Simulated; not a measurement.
Input file:

```
crystal:
  periodic: [false, false, false]
  atoms:
    - {symbol: C, position_ang: [-0.000000, -0.000000, 0.000000]}
    - {symbol: C, position_ang: [-0.000000, 0.759066, 1.262013]}
    - {symbol: C, position_ang: [0.000000, -0.759066, 1.262013]}
    - {symbol: C, position_ang: [0.759066, -0.000000, -1.262013]}
    - {symbol: C, position_ang: [-0.759066, -0.000000, -1.262013]}
    - {symbol: H, position_ang: [-0.912914, 1.260493, 1.563227]}
    - {symbol: H, position_ang: [0.912914, 1.260493, 1.563227]}
    - {symbol: H, position_ang: [-0.912914, -1.260493, 1.563227]}
    - {symbol: H, position_ang: [0.912914, -1.260493, 1.563227]}
    - {symbol: H, position_ang: [1.260493, -0.912914, -1.563227]}
    - {symbol: H, position_ang: [1.260493, 0.912914, -1.563227]}
    - {symbol: H, position_ang: [-1.260493, -0.912914, -1.563227]}
    - {symbol: H, position_ang: [-1.260493, 0.912914, -1.563227]}
basis:
  gaussian: {orbitals: def2-TZVPP}
hamiltonian: {xc: pbe0, dispersion: d4}
output: {orbitals: {seedname: orbitals}}
```

Command:

```sh
dft run in.yaml --threads 2 --pin off --events-out ev --progress --plain --max-ram 32768MiB --backend cpu
```

Geometry: PBE0-D4/def2-TZVP.

All numbers below come from RKS PBE0-D4/def2-TZVPP.

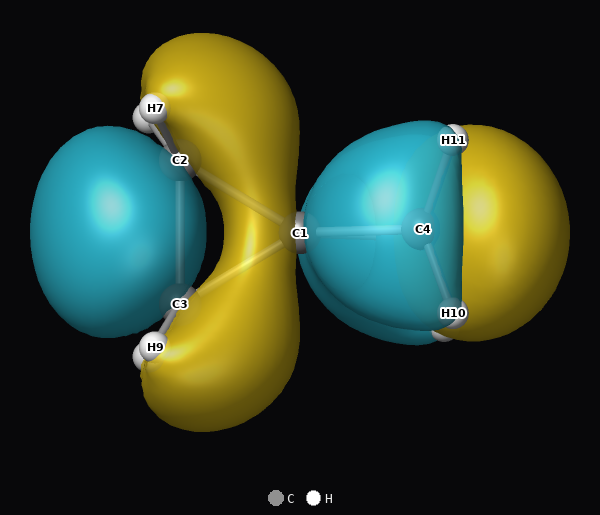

C5H8. The HOMO at ±0.08 Å⁻³ᐟ² (yellow and cyan are the two phases), seen across its widest extent.

What is the character of this orbital?

It lies mainly on C2 (about 20 %), C3 (about 20 %), C4 (about 20 %), C5 (about 20 %) and C1 (about 10 %). Its energy is −7.77 eV.
